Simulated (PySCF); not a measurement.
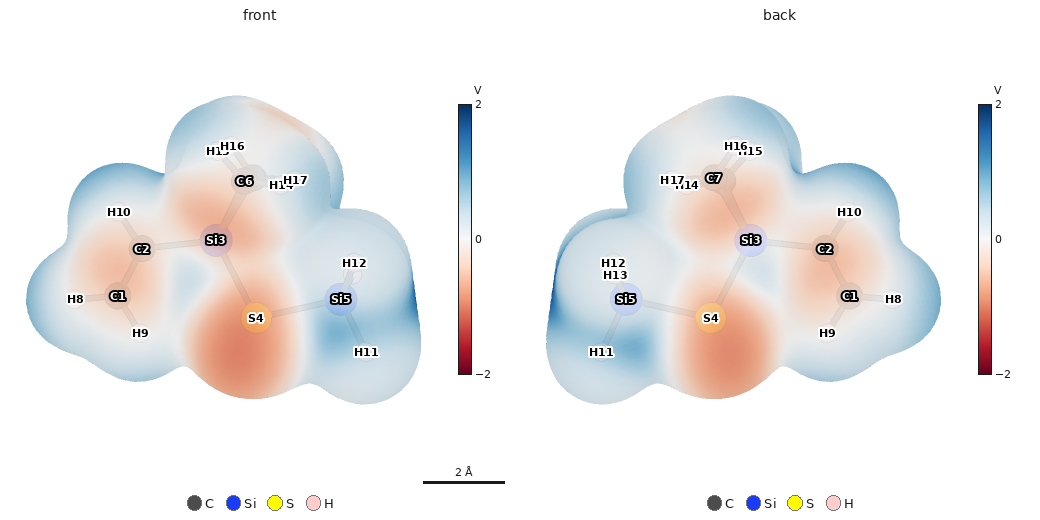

The picture shows: C4H10SSi2 (SMILES C=C[Si]1(S[SiH3])CC1). The electrostatic potential painted on the density surface at 0.002 e/bohr³, seen from the front and from behind; red is negative and blue positive.

Geometry: GFN2-xTB.

Method: PBE0/pcSseg-1, SCF density, gas phase, non-relativistic (PySCF 2.14.0).

Input

```
{"job": {"kind": "nmr", "xc": "PBE0", "basis": "pcSseg-1"}, "charge": 0, "multiplicity": 1}
C     -2.286989    -2.210411     0.306413
C     -2.128199    -0.922545     0.041797
Si    -0.478442    -0.054541     0.053749
S      1.113014    -1.426560     0.543536
Si     2.916811    -0.344109     0.129145
C     -0.340526     1.776799     0.482245
C     -0.155103     1.463769    -1.016303
H     -3.254933    -2.686066     0.292355
H     -1.446277    -2.839040     0.548746
H     -2.989895    -0.313815    -0.196391
H      3.948917    -1.256389     0.587087
H      2.899575     0.903087     0.882319
H      2.984562    -0.089725    -1.304232
H      0.530266     2.164824     0.991616
H     -1.224799     2.344271     0.733128
H     -0.925975     1.844692    -1.670163
H      0.830995     1.657788    -1.414958
```

Run with:

```sh
OMP_NUM_THREADS=1 python probes_run.py task.json out
```

**Which sites attract a positive test charge, and which a negative one?**

A positive charge is drawn to the negative regions and a negative charge to the positive ones. The most negative region (about −1.0 V) lies over S4, the most positive (about +1.6 V) over Si5.

**How polar is the molecule by this calculation?**

Its dipole moment is 0.97 D.

Time and hardware: a run of the PBE0/pcSseg-1 NMR shielding calculation behind this (17 atoms in its input) needed 30 s on one thread of Intel Xeon 6975P-C, with a peak memory of 0.84 GiB. The host was shared, so the time is rough.
